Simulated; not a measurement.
# CH9B2NSi: what the fields show

Input file:

```
crystal:
  periodic: [false, false, false]
  atoms:
    - {symbol: C, position_ang: [1.651255, 0.653089, -0.164675]}
    - {symbol: B, position_ang: [-1.729065, -1.139827, 0.830020]}
    - {symbol: B, position_ang: [0.376444, -0.238446, -0.269203]}
    - {symbol: "N", position_ang: [-0.523350, -0.399242, 0.829549]}
    - {symbol: Si, position_ang: [1.270147, 2.386957, -0.817022]}
    - {symbol: H, position_ang: [-2.067390, -1.709600, -0.178693]}
    - {symbol: H, position_ang: [-2.395189, -1.186997, 1.838668]}
    - {symbol: H, position_ang: [-0.272134, 0.065333, 1.698500]}
    - {symbol: H, position_ang: [0.079458, -0.782714, -1.308203]}
    - {symbol: H, position_ang: [2.466204, 0.268302, -0.799434]}
    - {symbol: H, position_ang: [2.027076, 0.773400, 0.865911]}
    - {symbol: H, position_ang: [2.498091, 3.239401, -0.778643]}
    - {symbol: H, position_ang: [0.220289, 3.037006, 0.027442]}
    - {symbol: H, position_ang: [0.773654, 2.327009, -2.224879]}
basis:
  gaussian:
    orbitals: def2-SVPD
total_charge: 0
hamiltonian:
  xc: pbe0
output: {forces: true, orbitals: {seedname: orbitals}}
```

Command:

```sh
dft run input.yaml --threads 2 --pin off --max-ram 4350MiB --events-out events.jsonl --progress --plain --runs-dir runs
```

Geometry: PBE0-D3(BJ)/def2-SVP.

Level of theory: isolated molecule in a Gaussian basis; Kohn-Sham density functional theory, functional PBE0.

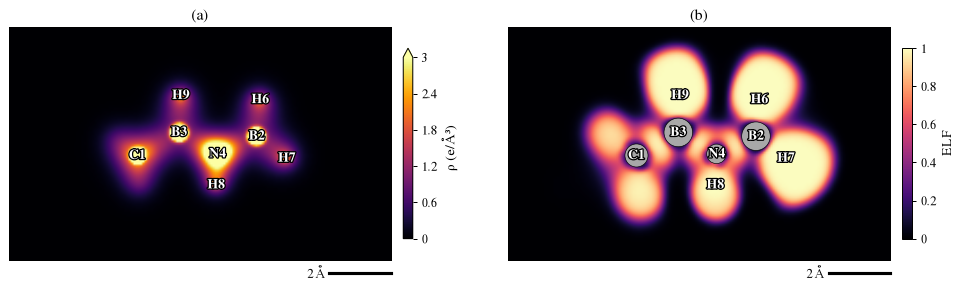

Figure 1. (a) total electron density; (b) ELF on the plane of atoms C1, B3 and N4. Grey discs cover the atomic cores in the ELF map.

What does the map show?

- Atoms in the plane: C, B, N and H.
- B–N (1.41 Å): ρ is about 1.9 e/Å³ halfway; the ELF peaks at about 0.95 between the atoms: a polar covalent bond.
- C–B (1.56 Å): ρ is about 1.4 e/Å³ halfway; the ELF peaks at about 0.95 between the atoms, as expected for a shared electron pair.
- N–H (1.02 Å): ρ at the midpoint is about 2.8 e/Å³; the ELF climbs to about 1 towards the hydrogen, as it does in any bond to H (a covalent bond by its length).
- B–H (1.21 Å): ρ is about 1.2 e/Å³ halfway; the ELF climbs to about 1 towards the hydrogen: an ordinary covalent bond to hydrogen.

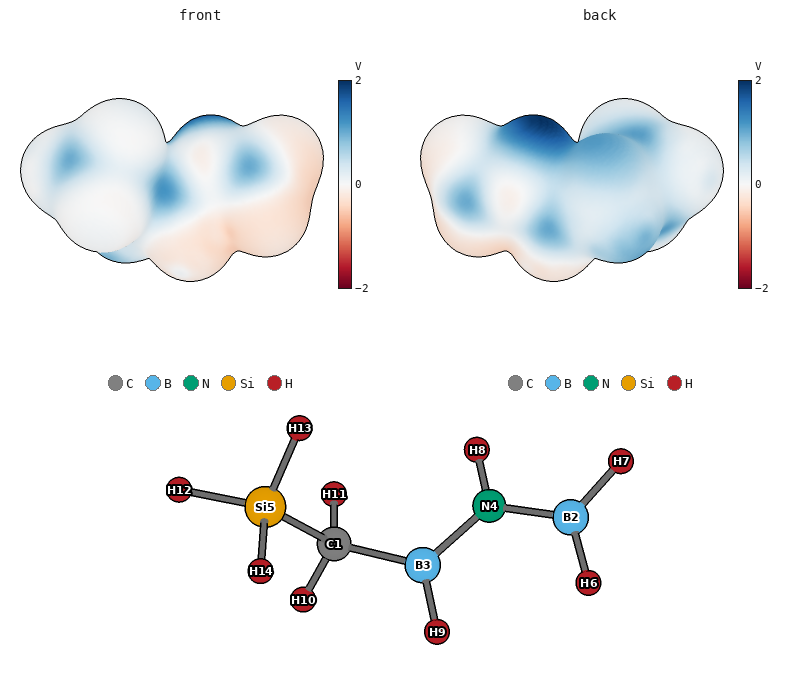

Figure 2. The molecular electrostatic potential painted on the density surface at 0.002 e/bohr³, seen from the front and from behind; red is negative and blue positive. The bare structure is drawn below in the same view.

Which sites attract a positive test charge, and which a negative one?

A positive charge is drawn to the negative regions and a negative charge to the positive ones. The most negative region (about −0.4 V) lies over H6 and H9, the most positive (about +1.9 V) over H8.

How polar is the molecule by this calculation?

Its dipole moment is 1.68 D.

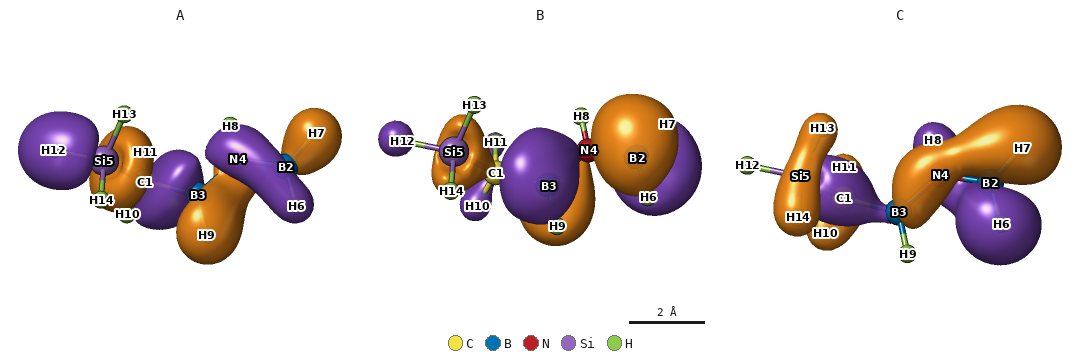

Figure 3. Three frontier orbitals at ±0.08 Å⁻³ᐟ² (orange and purple are the two phases), in no order.

Which picture is the HOMO−1, the HOMO and the LUMO?

C is the HOMO−1 (−9.11 eV). By Hirshfeld shares it lies mainly on B2 (about 25 %), H7 (about 15 %), N4 (about 15 %), H6 (about 15 %) and C1 (about 10 %). A is the HOMO (−8.76 eV). Its weight (Hirshfeld) is mainly on C1 (about 25 %), Si5 (about 15 %), B3 (about 15 %), N4 (about 10 %), H12 (about 10 %) and B2 (about 5 %). B is the LUMO (−1.12 eV). Its weight (Hirshfeld) is mainly on B2 (about 35 %), B3 (about 25 %), N4 (about 10 %) and Si5 (about 5 %).

What is the HOMO–LUMO gap?

7.64 eV between the orbital energies.

Cost: the run behind this (14 atoms in its input) needed 5.4 s of wall time on 2 threads of Intel Xeon at 2.7 GHz. The host was shared, so the time is rough. The program was a development build.
